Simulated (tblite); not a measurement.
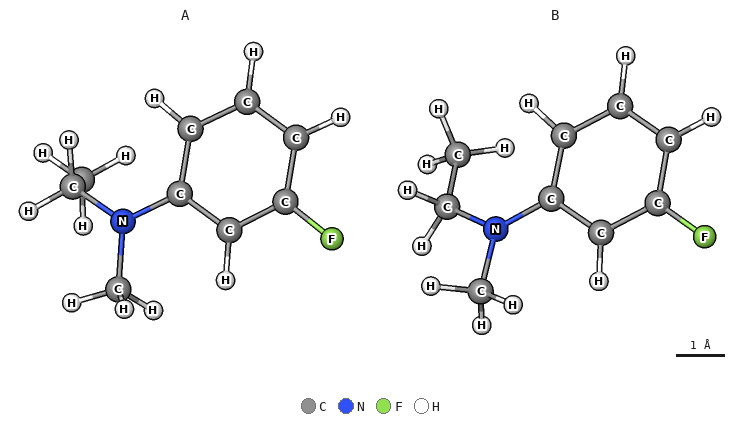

Two geometries of C9H12FN, drawn at one scale. One is the start of a relaxation, the other its converged end. Style: ball-and-stick. Shown at a tilt.

Theory: GFN2-xTB geometry optimisation, gas phase (tblite 0.8.0). 

### Which geometry has the lower energy?

Structure A is the relaxed one. After 149 geometry steps the energy has fallen by 92.6 kJ/mol. The atom that moves furthest after the best rigid fit is an H atom (1.99 Å). By element the largest moves are H 1.99 Å, C 0.61 Å, N 0.26 Å, F 0.10 Å. Among the contacts that change: C–C 1.454 → 1.530 Å, C–H 1.158 → 1.087 Å, C–N 1.486 → 1.445 Å, C–N 1.405 → 1.372 Å. Among the angles between lasting bonds that change: C–C–N 121.6° → 113.0°, C–C–H 118.9° → 110.5°, C–N–C 129.2° → 121.8°. Groups turn about C–N by about 50°, C–C by about 40°. Cost: 3.8 s on 1 thread of Intel(R) Xeon(R) Processor @ 2.50GHz (shared host).
